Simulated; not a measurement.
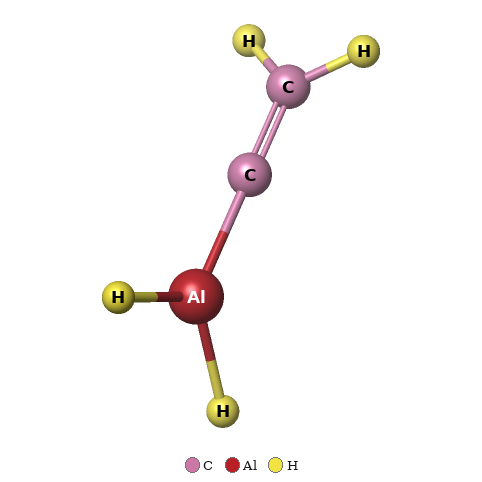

Rendered structure (ball-and-stick style).

The species has charge −1 and is a spin singlet. The geometry was computed by an optimisation with PBE0-D4/def2-TZVPD. No frequency run is at hand to confirm it as a minimum.

Description:

Formula C2H4Al(-). SMILES: `C=[C-][AlH2]`. This geometry has C2v symmetry. Coordination: 1 C trigonal planar; 1 C linear; 1 Al trigonal planar.

The PBE0-D4/def2-TZVPD relaxation behind this (7 atoms in its input) needed 30 s (wall time) on 2 threads of Intel Xeon Platinum 8488C. The host was shared, and the program was a development build.
